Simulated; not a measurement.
# AlH2I (SMILES [H][Al]([H])[I]): the energy, rung by rung

AlH2I has 4 atoms, charge 0, and is taken as a singlet. SMILES: `[H][Al]([H])[I]`. The shape comes from GFN2-xTB, which is rough for such elements, and wasn't checked as a minimum.

```xyz
4

Al    0.1134    0.1896    0.0013
H     1.6492    0.2169    0.0106
H    -0.5891    1.5553   -0.0222
I    -1.1735   -1.9618    0.0104
```

Each level gives the energy change with the Al1–I4 bond stretched from 2.507 to 3.134 Å (eV). The values are calculated.

```csv
level,kind,program,value (eV),less FCI/STO-3G,CPU time (all runs)
BLYP/STO-3G (restricted),GGA,unnamed code,1.74,-0.34,3.6 s
B3LYP/STO-3G (restricted),global hybrid,unnamed code,1.90,-0.18,4 s
r2SCAN0/STO-3G (restricted),hybrid meta-GGA,unnamed code,2.10,+0.02,8.7 s
BCCD(T)/STO-3G (restricted),coupled cluster or CI,unnamed code,2.09,+0.01,1.1 s
CCSD(T)/STO-3G (restricted),coupled cluster or CI,unnamed code,2.08,0.00,1.1 s
CCSD/STO-3G (restricted),coupled cluster or CI,unnamed code,2.09,+0.01,1.1 s
CCSDT/STO-3G (restricted),coupled cluster or CI,unnamed code,2.08,0.00,1.5 s
FCI/STO-3G,exact in the basis,unnamed code,2.08,0.00,11 s
```

FCI/STO-3G is exact within its basis and frozen core, so for wave-function methods in that basis the difference is their error; functionals converge differently with the basis, so for them it is only a difference. All-electron rows without a relativistic Hamiltonian named are non-relativistic. The first shape isn't each level's own minimum. The values span 1.74 to 2.10 eV. All rows use very small basis sets, so even the best lies far from the true value. In the correlated wave-function rows the outer d shell of I is correlated, in sets not made for it. Times are those of the runs behind each value, whatever else they computed, on shared processors: orders of magnitude only.

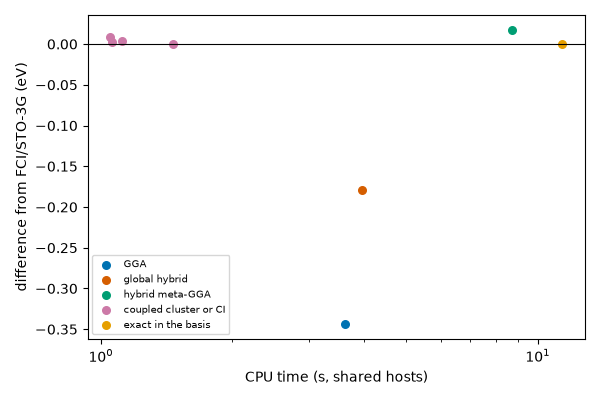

Difference from FCI/STO-3G against processor time, one point a level.

Hardware for the timed runs behind this: one thread of Arm Neoverse V1. The hosts were shared, and the program was a development build.
